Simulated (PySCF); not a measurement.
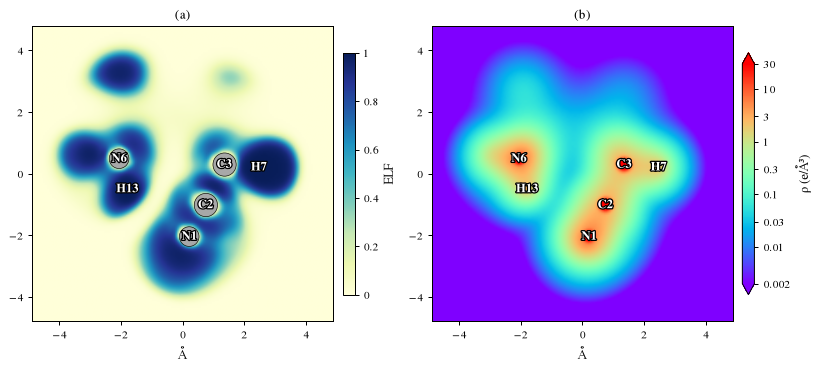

The picture shows: C2H8N2Si2 (SMILES N#CC[SiH2][SiH2]N). (a) ELF; (b) total electron density on the plane of atoms C2, C3 and H7. Grey discs cover the atomic cores in the ELF map.

Geometry: PBE0-D3(BJ)/def2-SVP.

Level of theory: CAM-B3LYP/def2-SVPD, SCF density, gas phase (PySCF 2.14.0).

| atom | x (Å) | y (Å) | z (Å) |
| --- | --- | --- | --- |
| N | -1.2305 | 1.6992 | -1.8495 |
| C | -1.4042 | 0.6728 | -1.3389 |
| C | -1.5497 | -0.5849 | -0.6401 |
| Si | -0.8026 | -0.4725 | 1.1272 |
| Si | 1.4722 | 0.1110 | 0.8944 |
| N | 1.7317 | 0.4002 | -0.7952 |
| H | -2.6126 | -0.8701 | -0.5889 |
| H | -1.0072 | -1.3670 | -1.1951 |
| H | -1.6024 | 0.5218 | 1.9050 |
| H | -0.9856 | -1.8177 | 1.7571 |
| H | 1.7971 | 1.2259 | 1.8482 |
| H | 2.3240 | -1.0544 | 1.2864 |
| H | 1.1782 | 1.1106 | -1.2669 |
| H | 2.6836 | 0.3988 | -1.1471 |

Question: What do the fields say about this system?

Answer: The plane passes through N, C and H nuclei. C–N (1.16 Å): ρ at the midpoint is about 3.5 e/Å³; the ELF peaks at about 0.85 between the atoms: a short, multiple covalent bond. C–C (1.45 Å): ρ at the midpoint is about 1.8 e/Å³; the ELF peaks at about 0.95 between the atoms; a covalent bond. N–H (1.02 Å): ρ at the midpoint is about 2.8 e/Å³; the ELF climbs to about 1 towards the hydrogen, as it does in any bond to H (an ordinary covalent bond to hydrogen). C–H (1.10 Å): ρ is about 1.9 e/Å³ halfway; the ELF climbs to about 1 towards the hydrogen; an ordinary covalent bond to hydrogen. The ELF also peaks beside N1, away from the bonds: lone-pair regions.

Time and hardware: the TDDFT CAM-B3LYP/def2-SVPD run behind this (14 atoms in its input) took 2.3 min of wall time on one thread of Arm Neoverse V1, with a peak memory of 1.1 GiB. The host was shared, so the time is rough.
